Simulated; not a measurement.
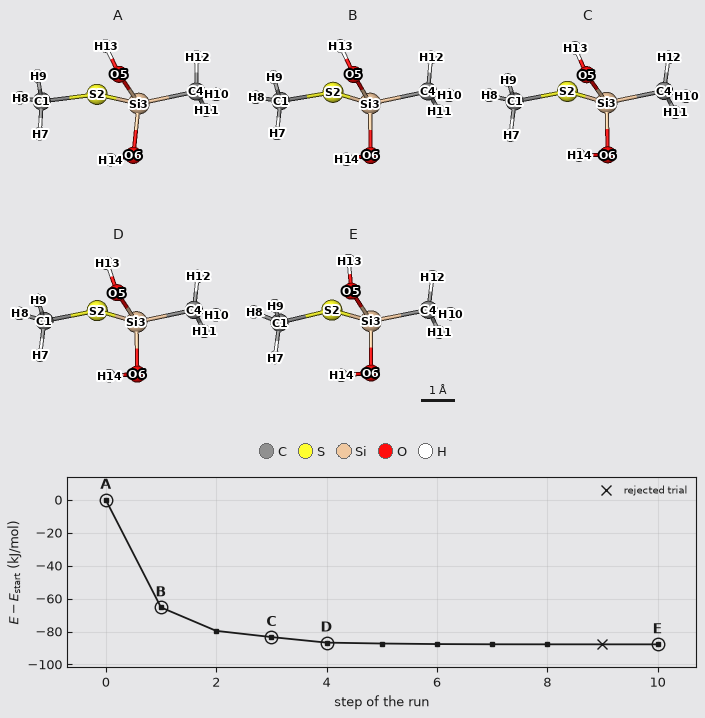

Frames of a relaxation of C₂H₈O₂SSi, marked on the history of the run. A ball-and-stick model, seen at a tilt.

The run was meant to prepare an end point of a later path (torsion) calculation, from a guessed geometry; whether the relaxed structure still is that end point isn't judged here.

The calculation used an electronic-structure code, RKS PBE/STO-3G. Set-up: no spin polarisation; force threshold 0.015 eV/Å; at most 40 steps.

Describe the path.

H9 moves most after the best rigid fit: 0.37 Å. Largest moves by element: H 0.37 Å, O 0.19 Å, S 0.13 Å, C 0.12 Å, Si 0.10 Å. Among the contacts that change: Si3–O5 1.623 → 1.735 Å, C1–H8 1.042 → 1.106 Å, C4–H10 1.050 → 1.103 Å, Si3–O6 1.681 → 1.723 Å. Among the angles between lasting bonds that change: Si3–O5–H13 116.6° → 103.2°, Si3–O6–H14 112.9° → 102.8°, S2–Si3–O6 106.7° → 116.3°. Over 9 accepted moves (10 points after the start) the energy falls by 87.8 kJ/mol. The largest force component goes from 4.2 to 0.011 eV/Å. The line search rejected the trial step at point 9 of the run, counted from 0. The run took 31 s on 1 thread of Intel(R) Xeon(R) Platinum 8488C (Sapphire Rapids) (shared host), peak memory 0.17 GiB. From step 0 to 1: S2 moves most (0.19 Å), energy −65.3 kJ/mol. From step 1 to 3: H14 moves most (0.17 Å), energy −18.0 kJ/mol. From step 3 to 4: H13 moves most (0.14 Å), energy −3.37 kJ/mol. From step 4 to 10: H13 moves most (0.22 Å), energy −1.06 kJ/mol.

Limits of the set-up: STO-3G is a minimal basis, so the numbers are rough.
